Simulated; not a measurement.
**Run report: SiH7OF, molecular dynamics (part 1 of 5)**

System: SiH7OF.
Method: RKS PBE-D4/def2-SVP.

It belongs to a series of runs on one base structure; here: dynamics from the highest image of the converged band. Figures and captions count atoms from 1; the log counts them from 0 in places.

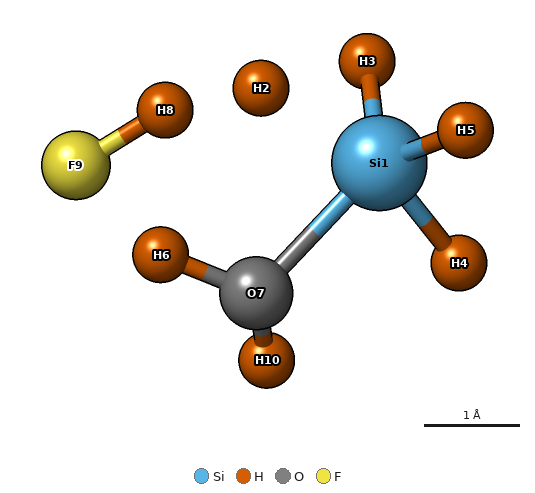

**Figure 1.** The starting structure (ball-and-stick view, seen at a tilt; atoms are numbered from 1 in the order of the input).

**Input file**
```yaml
crystal:
  periodic: [false, false, false]
  atoms:
    - { symbol: Si, position_ang: [-0.927166, 0.265244, 0.367912] }
    - { symbol: H, position_ang: [0.067412, -1.093648, 0.770352] }
    - { symbol: H, position_ang: [-1.827492, -0.659442, -0.408774] }
    - { symbol: H, position_ang: [-1.413795, 1.638763, -0.117812] }
    - { symbol: H, position_ang: [-1.218873, 0.349748, 1.843049] }
    - { symbol: H, position_ang: [1.357694, -0.066104, -0.612153] }
    - { symbol: O, position_ang: [0.74536, 0.793477, -0.339942] }
    - { symbol: H, position_ang: [0.846255, -1.387735, 0.131237] }
    - { symbol: F, position_ang: [1.694879, -1.338818, -0.620067] }
    - { symbol: H, position_ang: [0.675825, 1.498513, -1.013903] }
basis:
  gaussian: { orbitals: def2-SVP }
hamiltonian:
  xc: pbe
  dispersion: d4
md:
  timestep: 0.5
  n_steps: 200
  ensemble: nve
  temperature: 100.0
  initial_velocities: maxwell_boltzmann
  seed: 11727
```

Run as:
```bash
dft run input.yaml --threads 2 --pin off --max-ram 3072MiB --backend cpu --events-out ev --progress --plain --runs-dir out
```

**Output**
```
Engine: dft, aarch64-unknown-linux-gnu
Functional definition: PBE
  parameter kappa = 0.804
  parameter beta = 0.06672455060314922
  exchange = pbe_x(kappa = kappa, mu = beta*pi^2/3)
  correlation = pbe_c(beta = beta)
893 factors; their error is unknown
mean field evaluation 1: about -12734.6220 eV, gradient 4.9e1 eV
mean field evaluation 2: about -12725.6557 eV, gradient 8.7e1 eV
mean field evaluation 4: about -12738.7223 eV, gradient 4.3e0 eV
mean field evaluation 8: about -12738.7477 eV, gradient 4.2e-2 eV
mean field evaluation 16: about -12738.6962 eV, gradient 5.6e-5 eV
mean field -12738.69618307 eV, -468.1384501295 hartree, gradient 5.6e-5 eV, S^2 0.000000; 0 other end points of the search recorded, 0 dependent functions left out
the calculation of the forces begins
reference -12738.69621477 eV, -468.1384512943 hartree; 19, 19 occupied and 62, 62 virtual orbitals, 893 factors
md step     0: t =     0.00 fs  T =   100.0 K  F+E_penalty+E_count = -12738.82914957 eV  E_kin = 0.103408 eV  conserved = -12738.72574157 eV  (24 SCF iters)
these checks for a lower state are left out or cut short: starts, cluster_reference, orbital_swaps, neighbouring_geometries, increment
893 factors; their error is unknown
mean field -12738.69450951 eV, -468.1383886274 hartree, gradient 9.1e-6 eV, S^2 0.000000; 0 other end points of the search recorded, 0 dependent functions left out
the calculation of the forces begins
reference -12738.69454120 eV, -468.1383897920 hartree; 19, 19 occupied and 62, 62 virtual orbitals, 893 factors
md step     1: t =     0.50 fs  T =    98.4 K  F+E_penalty+E_count = -12738.82753069 eV  E_kin = 0.101802 eV  conserved = -12738.72572886 eV  (30 SCF iters)
[... from here on the SCF iterations and repeated set-up lines of each step are left out, up to the last step ...]
md step     2: t =     1.00 fs  T =    93.9 K  F+E_penalty+E_count = -12738.82281052 eV  E_kin = 0.097119 eV  conserved = -12738.72569191 eV  (30 SCF iters)
md step     3: t =     1.50 fs  T =    87.0 K  F+E_penalty+E_count = -12738.81557166 eV  E_kin = 0.089934 eV  conserved = -12738.72563772 eV  (30 SCF iters)
md step     4: t =     2.00 fs  T =    78.4 K  F+E_penalty+E_count = -12738.80667400 eV  E_kin = 0.081100 eV  conserved = -12738.72557441 eV  (30 SCF iters)
md step     5: t =     2.50 fs  T =    69.3 K  F+E_penalty+E_count = -12738.79712362 eV  E_kin = 0.071612 eV  conserved = -12738.72551128 eV  (30 SCF iters)
md step     6: t =     3.00 fs  T =    60.4 K  F+E_penalty+E_count = -12738.78792465 eV  E_kin = 0.062468 eV  conserved = -12738.72545686 eV  (30 SCF iters)
md step     7: t =     3.50 fs  T =    52.7 K  F+E_penalty+E_count = -12738.77994117 eV  E_kin = 0.054523 eV  conserved = -12738.72541843 eV  (30 SCF iters)
md step     8: t =     4.00 fs  T =    46.8 K  F+E_penalty+E_count = -12738.77378674 eV  E_kin = 0.048387 eV  conserved = -12738.72539976 eV  (30 SCF iters)
md step     9: t =     4.50 fs  T =    42.9 K  F+E_penalty+E_count = -12738.76976140 eV  E_kin = 0.044360 eV  conserved = -12738.72540159 eV  (30 SCF iters)
md step    10: t =     5.00 fs  T =    41.0 K  F+E_penalty+E_count = -12738.76783900 eV  E_kin = 0.042417 eV  conserved = -12738.72542162 eV  (30 SCF iters)
md step    11: t =     5.50 fs  T =    40.9 K  F+E_penalty+E_count = -12738.76770337 eV  E_kin = 0.042248 eV  conserved = -12738.72545544 eV  (30 SCF iters)
md step    12: t =     6.00 fs  T =    41.9 K  F+E_penalty+E_count = -12738.76882134 eV  E_kin = 0.043325 eV  conserved = -12738.72549651 eV  (30 SCF iters)
md step    13: t =     6.50 fs  T =    43.5 K  F+E_penalty+E_count = -12738.77054189 eV  E_kin = 0.045004 eV  conserved = -12738.72553828 eV  (30 SCF iters)
md step    14: t =     7.00 fs  T =    45.1 K  F+E_penalty+E_count = -12738.77220335 eV  E_kin = 0.046629 eV  conserved = -12738.72557425 eV  (30 SCF iters)
md step    15: t =     7.50 fs  T =    46.1 K  F+E_penalty+E_count = -12738.77323897 eV  E_kin = 0.047640 eV  conserved = -12738.72559870 eV  (31 SCF iters)
md step    16: t =     8.00 fs  T =    46.1 K  F+E_penalty+E_count = -12738.77326859 eV  E_kin = 0.047661 eV  conserved = -12738.72560723 eV  (26 SCF iters)
md step    17: t =     8.50 fs  T =    45.0 K  F+E_penalty+E_count = -12738.77216676 eV  E_kin = 0.046569 eV  conserved = -12738.72559788 eV  (30 SCF iters)
md step    18: t =     9.00 fs  T =    43.1 K  F+E_penalty+E_count = -12738.77009427 eV  E_kin = 0.044523 eV  conserved = -12738.72557154 eV  (30 SCF iters)
md step    19: t =     9.50 fs  T =    40.6 K  F+E_penalty+E_count = -12738.76748333 eV  E_kin = 0.041952 eV  conserved = -12738.72553168 eV  (31 SCF iters)
md step    20: t =    10.00 fs  T =    38.2 K  F+E_penalty+E_count = -12738.76497344 eV  E_kin = 0.039488 eV  conserved = -12738.72548575 eV  (31 SCF iters)
md step    21: t =    10.50 fs  T =    36.6 K  F+E_penalty+E_count = -12738.76329595 eV  E_kin = 0.037853 eV  conserved = -12738.72544281 eV  (30 SCF iters)
md step    22: t =    11.00 fs  T =    36.5 K  F+E_penalty+E_count = -12738.76312864 eV  E_kin = 0.037716 eV  conserved = -12738.72541274 eV  (30 SCF iters)
md step    23: t =    11.50 fs  T =    38.2 K  F+E_penalty+E_count = -12738.76494400 eV  E_kin = 0.039541 eV  conserved = -12738.72540326 eV  (30 SCF iters)
md step    24: t =    12.00 fs  T =    42.0 K  F+E_penalty+E_count = -12738.76888820 eV  E_kin = 0.043470 eV  conserved = -12738.72541816 eV  (30 SCF iters)
md step    25: t =    12.50 fs  T =    47.6 K  F+E_penalty+E_count = -12738.77472129 eV  E_kin = 0.049265 eV  conserved = -12738.72545643 eV  (30 SCF iters)
md step    26: t =    13.00 fs  T =    54.5 K  F+E_penalty+E_count = -12738.78183561 eV  E_kin = 0.056324 eV  conserved = -12738.72551196 eV  (30 SCF iters)
md step    27: t =    13.50 fs  T =    61.7 K  F+E_penalty+E_count = -12738.78935231 eV  E_kin = 0.063777 eV  conserved = -12738.72557512 eV  (30 SCF iters)
md step    28: t =    14.00 fs  T =    68.3 K  F+E_penalty+E_count = -12738.79627392 eV  E_kin = 0.070640 eV  conserved = -12738.72563440 eV  (30 SCF iters)
md step    29: t =    14.50 fs  T =    73.5 K  F+E_penalty+E_count = -12738.80166132 eV  E_kin = 0.075982 eV  conserved = -12738.72567954 eV  (30 SCF iters)
md step    30: t =    15.00 fs  T =    76.5 K  F+E_penalty+E_count = -12738.80479656 eV  E_kin = 0.079094 eV  conserved = -12738.72570305 eV  (30 SCF iters)
md step    31: t =    15.50 fs  T =    77.0 K  F+E_penalty+E_count = -12738.80530185 eV  E_kin = 0.079600 eV  conserved = -12738.72570152 eV  (31 SCF iters)
md step    32: t =    16.00 fs  T =    75.0 K  F+E_penalty+E_count = -12738.80319474 eV  E_kin = 0.077518 eV  conserved = -12738.72567654 eV  (30 SCF iters)
md step    33: t =    16.50 fs  T =    70.8 K  F+E_penalty+E_count = -12738.79886887 eV  E_kin = 0.073237 eV  conserved = -12738.72563210 eV  (30 SCF iters)
md step    34: t =    17.00 fs  T =    65.2 K  F+E_penalty+E_count = -12738.79301529 eV  E_kin = 0.067438 eV  conserved = -12738.72557773 eV  (25 SCF iters)
md step    35: t =    17.50 fs  T =    59.0 K  F+E_penalty+E_count = -12738.78648722 eV  E_kin = 0.060965 eV  conserved = -12738.72552247 eV  (30 SCF iters)
md step    36: t =    18.00 fs  T =    52.9 K  F+E_penalty+E_count = -12738.78015178 eV  E_kin = 0.054676 eV  conserved = -12738.72547567 eV  (30 SCF iters)
md step    37: t =    18.50 fs  T =    47.7 K  F+E_penalty+E_count = -12738.77474825 eV  E_kin = 0.049305 eV  conserved = -12738.72544317 eV  (30 SCF iters)
md step    38: t =    19.00 fs  T =    43.9 K  F+E_penalty+E_count = -12738.77078916 eV  E_kin = 0.045361 eV  conserved = -12738.72542835 eV  (30 SCF iters)
md step    39: t =    19.50 fs  T =    41.7 K  F+E_penalty+E_count = -12738.76851144 eV  E_kin = 0.043081 eV  conserved = -12738.72543039 eV  (30 SCF iters)
md step    40: t =    20.00 fs  T =    41.0 K  F+E_penalty+E_count = -12738.76788426 eV  E_kin = 0.042438 eV  conserved = -12738.72544620 eV  (30 SCF iters)
md step    41: t =    20.50 fs  T =    41.8 K  F+E_penalty+E_count = -12738.76865621 eV  E_kin = 0.043185 eV  conserved = -12738.72547139 eV  (30 SCF iters)
md step    42: t =    21.00 fs  T =    43.4 K  F+E_penalty+E_count = -12738.77042551 eV  E_kin = 0.044924 eV  conserved = -12738.72550138 eV  (30 SCF iters)
md step    43: t =    21.50 fs  T =    45.6 K  F+E_penalty+E_count = -12738.77271577 eV  E_kin = 0.047184 eV  conserved = -12738.72553130 eV  (30 SCF iters)
md step    44: t =    22.00 fs  T =    47.9 K  F+E_penalty+E_count = -12738.77504997 eV  E_kin = 0.049493 eV  conserved = -12738.72555745 eV  (30 SCF iters)
md step    45: t =    22.50 fs  T =    49.7 K  F+E_penalty+E_count = -12738.77701413 eV  E_kin = 0.051438 eV  conserved = -12738.72557650 eV  (30 SCF iters)
md step    46: t =    23.00 fs  T =    51.0 K  F+E_penalty+E_count = -12738.77831210 eV  E_kin = 0.052726 eV  conserved = -12738.72558612 eV  (31 SCF iters)
md step    47: t =    23.50 fs  T =    51.5 K  F+E_penalty+E_count = -12738.77880527 eV  E_kin = 0.053222 eV  conserved = -12738.72558361 eV  (30 SCF iters)
md step    48: t =    24.00 fs  T =    51.2 K  F+E_penalty+E_count = -12738.77854014 eV  E_kin = 0.052970 eV  conserved = -12738.72557025 eV  (30 SCF iters)
md step    49: t =    24.50 fs  T =    50.5 K  F+E_penalty+E_count = -12738.77774231 eV  E_kin = 0.052195 eV  conserved = -12738.72554729 eV  (30 SCF iters)
md step    50: t =    25.00 fs  T =    49.6 K  F+E_penalty+E_count = -12738.77678620 eV  E_kin = 0.051267 eV  conserved = -12738.72551890 eV  (31 SCF iters)
md step    51: t =    25.50 fs  T =    49.0 K  F+E_penalty+E_count = -12738.77612783 eV  E_kin = 0.050637 eV  conserved = -12738.72549120 eV  (25 SCF iters)
md step    52: t =    26.00 fs  T =    49.1 K  F+E_penalty+E_count = -12738.77621025 eV  E_kin = 0.050740 eV  conserved = -12738.72547053 eV  (30 SCF iters)
md step    53: t =    26.50 fs  T =    50.2 K  F+E_penalty+E_count = -12738.77736026 eV  E_kin = 0.051897 eV  conserved = -12738.72546287 eV  (29 SCF iters)
md step    54: t =    27.00 fs  T =    52.4 K  F+E_penalty+E_count = -12738.77969827 eV  E_kin = 0.054227 eV  conserved = -12738.72547160 eV  (29 SCF iters)
md step    55: t =    27.50 fs  T =    55.7 K  F+E_penalty+E_count = -12738.78309015 eV  E_kin = 0.057594 eV  conserved = -12738.72549576 eV  (29 SCF iters)
md step    56: t =    28.00 fs  T =    59.6 K  F+E_penalty+E_count = -12738.78716204 eV  E_kin = 0.061631 eV  conserved = -12738.72553056 eV  (30 SCF iters)
md step    57: t =    28.50 fs  T =    63.6 K  F+E_penalty+E_count = -12738.79137841 eV  E_kin = 0.065811 eV  conserved = -12738.72556760 eV  (30 SCF iters)
md step    58: t =    29.00 fs  T =    67.3 K  F+E_penalty+E_count = -12738.79516922 eV  E_kin = 0.069571 eV  conserved = -12738.72559797 eV  (30 SCF iters)
md step    59: t =    29.50 fs  T =    70.1 K  F+E_penalty+E_count = -12738.79806769 eV  E_kin = 0.072453 eV  conserved = -12738.72561446 eV  (31 SCF iters)
md step    60: t =    30.00 fs  T =    71.8 K  F+E_penalty+E_count = -12738.79981871 eV  E_kin = 0.074204 eV  conserved = -12738.72561433 eV  (30 SCF iters)
md step    61: t =    30.50 fs  T =    72.4 K  F+E_penalty+E_count = -12738.80042174 eV  E_kin = 0.074822 eV  conserved = -12738.72559980 eV  (31 SCF iters)
md step    62: t =    31.00 fs  T =    72.1 K  F+E_penalty+E_count = -12738.80009765 eV  E_kin = 0.074520 eV  conserved = -12738.72557749 eV  (31 SCF iters)
md step    63: t =    31.50 fs  T =    71.2 K  F+E_penalty+E_count = -12738.79919376 eV  E_kin = 0.073640 eV  conserved = -12738.72555392 eV  (30 SCF iters)
md step    64: t =    32.00 fs  T =    70.1 K  F+E_penalty+E_count = -12738.79807326 eV  E_kin = 0.072539 eV  conserved = -12738.72553462 eV  (30 SCF iters)
md step    65: t =    32.50 fs  T =    69.2 K  F+E_penalty+E_count = -12738.79702909 eV  E_kin = 0.071507 eV  conserved = -12738.72552244 eV  (30 SCF iters)
md step    66: t =    33.00 fs  T =    68.4 K  F+E_penalty+E_count = -12738.79625100 eV  E_kin = 0.070736 eV  conserved = -12738.72551537 eV  (30 SCF iters)
md step    67: t =    33.50 fs  T =    68.0 K  F+E_penalty+E_count = -12738.79585156 eV  E_kin = 0.070342 eV  conserved = -12738.72550956 eV  (31 SCF iters)
md step    68: t =    34.00 fs  T =    68.1 K  F+E_penalty+E_count = -12738.79592095 eV  E_kin = 0.070419 eV  conserved = -12738.72550183 eV  (25 SCF iters)
md step    69: t =    34.50 fs  T =    68.7 K  F+E_penalty+E_count = -12738.79657645 eV  E_kin = 0.071085 eV  conserved = -12738.72549126 eV  (30 SCF iters)
md step    70: t =    35.00 fs  T =    70.1 K  F+E_penalty+E_count = -12738.79798102 eV  E_kin = 0.072502 eV  conserved = -12738.72547882 eV  (31 SCF iters)
md step    71: t =    35.50 fs  T =    72.4 K  F+E_penalty+E_count = -12738.80032617 eV  E_kin = 0.074858 eV  conserved = -12738.72546779 eV  (31 SCF iters)
md step    72: t =    36.00 fs  T =    75.7 K  F+E_penalty+E_count = -12738.80378483 eV  E_kin = 0.078323 eV  conserved = -12738.72546173 eV  (31 SCF iters)
md step    73: t =    36.50 fs  T =    80.3 K  F+E_penalty+E_count = -12738.80845504 eV  E_kin = 0.082991 eV  conserved = -12738.72546404 eV  (31 SCF iters)
md step    74: t =    37.00 fs  T =    85.9 K  F+E_penalty+E_count = -12738.81430839 eV  E_kin = 0.088832 eV  conserved = -12738.72547632 eV  (31 SCF iters)
md step    75: t =    37.50 fs  T =    92.5 K  F+E_penalty+E_count = -12738.82115947 eV  E_kin = 0.095660 eV  conserved = -12738.72549917 eV  (30 SCF iters)
md step    76: t =    38.00 fs  T =    99.7 K  F+E_penalty+E_count = -12738.82865891 eV  E_kin = 0.103128 eV  conserved = -12738.72553101 eV  (29 SCF iters)
md step    77: t =    38.50 fs  T =   107.1 K  F+E_penalty+E_count = -12738.83631757 eV  E_kin = 0.110748 eV  conserved = -12738.72556920 eV  (29 SCF iters)
md step    78: t =    39.00 fs  T =   114.1 K  F+E_penalty+E_count = -12738.84355751 eV  E_kin = 0.117950 eV  conserved = -12738.72560706 eV  (28 SCF iters)
md step    79: t =    39.50 fs  T =   120.1 K  F+E_penalty+E_count = -12738.84980208 eV  E_kin = 0.124163 eV  conserved = -12738.72563883 eV  (29 SCF iters)
md step    80: t =    40.00 fs  T =   124.7 K  F+E_penalty+E_count = -12738.85458579 eV  E_kin = 0.128930 eV  conserved = -12738.72565562 eV  (29 SCF iters)
md step    81: t =    40.50 fs  T =   127.7 K  F+E_penalty+E_count = -12738.85768991 eV  E_kin = 0.132041 eV  conserved = -12738.72564916 eV  (29 SCF iters)
md step    82: t =    41.00 fs  T =   129.2 K  F+E_penalty+E_count = -12738.85926709 eV  E_kin = 0.133652 eV  conserved = -12738.72561459 eV  (28 SCF iters)
md step    83: t =    41.50 fs  T =   129.9 K  F+E_penalty+E_count = -12738.85990793 eV  E_kin = 0.134353 eV  conserved = -12738.72555456 eV  (29 SCF iters)
md step    84: t =    42.00 fs  T =   130.7 K  F+E_penalty+E_count = -12738.86058621 eV  E_kin = 0.135103 eV  conserved = -12738.72548289 eV  (29 SCF iters)
md step    85: t =    42.50 fs  T =   132.5 K  F+E_penalty+E_count = -12738.86243726 eV  E_kin = 0.137014 eV  conserved = -12738.72542306 eV  (25 SCF iters)
md step    86: t =    43.00 fs  T =   136.3 K  F+E_penalty+E_count = -12738.86639543 eV  E_kin = 0.140996 eV  conserved = -12738.72539974 eV  (29 SCF iters)
md step    87: t =    43.50 fs  T =   142.5 K  F+E_penalty+E_count = -12738.87281585 eV  E_kin = 0.147388 eV  conserved = -12738.72542738 eV  (29 SCF iters)
md step    88: t =    44.00 fs  T =   150.6 K  F+E_penalty+E_count = -12738.88126017 eV  E_kin = 0.155759 eV  conserved = -12738.72550082 eV  (28 SCF iters)
md step    89: t =    44.50 fs  T =   159.5 K  F+E_penalty+E_count = -12738.89057990 eV  E_kin = 0.164984 eV  conserved = -12738.72559619 eV  (29 SCF iters)
md step    90: t =    45.00 fs  T =   167.9 K  F+E_penalty+E_count = -12738.89928195 eV  E_kin = 0.173600 eV  conserved = -12738.72568190 eV  (29 SCF iters)
md step    91: t =    45.50 fs  T =   174.3 K  F+E_penalty+E_count = -12738.90601314 eV  E_kin = 0.180280 eV  conserved = -12738.72573306 eV  (29 SCF iters)
md step    92: t =    46.00 fs  T =   178.1 K  F+E_penalty+E_count = -12738.90995356 eV  E_kin = 0.184215 eV  conserved = -12738.72573846 eV  (29 SCF iters)
md step    93: t =    46.50 fs  T =   179.2 K  F+E_penalty+E_count = -12738.91099192 eV  E_kin = 0.185288 eV  conserved = -12738.72570344 eV  (29 SCF iters)
md step    94: t =    47.00 fs  T =   178.0 K  F+E_penalty+E_count = -12738.90966142 eV  E_kin = 0.184020 eV  conserved = -12738.72564152 eV  (29 SCF iters)
md step    95: t =    47.50 fs  T =   175.4 K  F+E_penalty+E_count = -12738.90692319 eV  E_kin = 0.181352 eV  conserved = -12738.72557088 eV  (29 SCF iters)
md step    96: t =    48.00 fs  T =   172.5 K  F+E_penalty+E_count = -12738.90388635 eV  E_kin = 0.178379 eV  conserved = -12738.72550738 eV  (30 SCF iters)
md step    97: t =    48.50 fs  T =   170.3 K  F+E_penalty+E_count = -12738.90155192 eV  E_kin = 0.176089 eV  conserved = -12738.72546274 eV  (30 SCF iters)
md step    98: t =    49.00 fs  T =   169.4 K  F+E_penalty+E_count = -12738.90062266 eV  E_kin = 0.175179 eV  conserved = -12738.72544396 eV  (30 SCF iters)
md step    99: t =    49.50 fs  T =   170.1 K  F+E_penalty+E_count = -12738.90139649 eV  E_kin = 0.175945 eV  conserved = -12738.72545152 eV  (30 SCF iters)
md step   100: t =    50.00 fs  T =   172.4 K  F+E_penalty+E_count = -12738.90375485 eV  E_kin = 0.178275 eV  conserved = -12738.72548017 eV  (30 SCF iters)
md step   101: t =    50.50 fs  T =   175.7 K  F+E_penalty+E_count = -12738.90724605 eV  E_kin = 0.181725 eV  conserved = -12738.72552066 eV  (30 SCF iters)
md step   102: t =    51.00 fs  T =   179.6 K  F+E_penalty+E_count = -12738.91125151 eV  E_kin = 0.185694 eV  conserved = -12738.72555790 eV  (29 SCF iters)
md step   103: t =    51.50 fs  T =   183.4 K  F+E_penalty+E_count = -12738.91521752 eV  E_kin = 0.189640 eV  conserved = -12738.72557729 eV  (25 SCF iters)
md step   104: t =    52.00 fs  T =   186.9 K  F+E_penalty+E_count = -12738.91887879 eV  E_kin = 0.193308 eV  conserved = -12738.72557089 eV  (31 SCF iters)
md step   105: t =    52.50 fs  T =   190.3 K  F+E_penalty+E_count = -12738.92237684 eV  E_kin = 0.196835 eV  conserved = -12738.72554203 eV  (30 SCF iters)
md step   106: t =    53.00 fs  T =   194.1 K  F+E_penalty+E_count = -12738.92618799 eV  E_kin = 0.200679 eV  conserved = -12738.72550860 eV  (30 SCF iters)
md step   107: t =    53.50 fs  T =   198.6 K  F+E_penalty+E_count = -12738.93084588 eV  E_kin = 0.205351 eV  conserved = -12738.72549487 eV  (30 SCF iters)
md step   108: t =    54.00 fs  T =   204.1 K  F+E_penalty+E_count = -12738.93658304 eV  E_kin = 0.211069 eV  conserved = -12738.72551387 eV  (30 SCF iters)
md step   109: t =    54.50 fs  T =   210.4 K  F+E_penalty+E_count = -12738.94312046 eV  E_kin = 0.217559 eV  conserved = -12738.72556122 eV  (31 SCF iters)
md step   110: t =    55.00 fs  T =   216.8 K  F+E_penalty+E_count = -12738.94975144 eV  E_kin = 0.224139 eV  conserved = -12738.72561218 eV  (29 SCF iters)
md step   111: t =    55.50 fs  T =   222.5 K  F+E_penalty+E_count = -12738.95570908 eV  E_kin = 0.230071 eV  conserved = -12738.72563849 eV  (29 SCF iters)
md step   112: t =    56.00 fs  T =   227.2 K  F+E_penalty+E_count = -12738.96059357 eV  E_kin = 0.234969 eV  conserved = -12738.72562457 eV  (28 SCF iters)
md step   113: t =    56.50 fs  T =   231.2 K  F+E_penalty+E_count = -12738.96461502 eV  E_kin = 0.239040 eV  conserved = -12738.72557459 eV  (29 SCF iters)
md step   114: t =    57.00 fs  T =   235.0 K  F+E_penalty+E_count = -12738.96853737 eV  E_kin = 0.243029 eV  conserved = -12738.72550886 eV  (28 SCF iters)
```

Timing: the PBE-D4/def2-SVP dynamics run behind this (10 atoms in its input) needed 3.7 min of wall time on 2 threads of Arm Neoverse V1, with a peak memory of 0.14 GiB. The host was shared with other jobs. The program was a development build.
